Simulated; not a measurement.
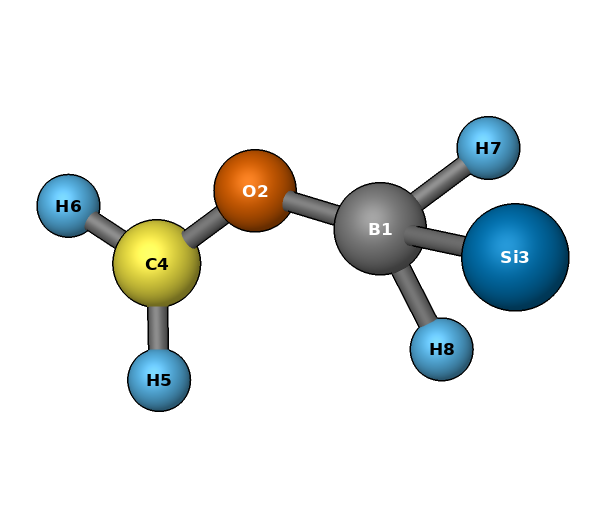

The questions are on Mulliken charges. Charge +1, singlet. Computed geometry: PBE0-D4/def2-TZVP optimisation. No frequency run is at hand to confirm it as a minimum. Properties computed with RKS PBE0-D4/def2-TZVP.

Give the Mulliken charges atom by atom.

```csv
atom,value (e)
B1,−0.05
O2,−0.05
Si3,0.29
C4,0.10
H5,0.20
H6,0.23
H7,0.15
H8,0.13
```

Mulliken values depend strongly on the basis set and can even reverse the polarity of a bond.

Run time: the PBE0-D4/def2-TZVP run behind this (8 atoms in its input) needed 32 s on 2 threads of Arm Neoverse V2. The host was shared, so the time is rough. The program was a development build.
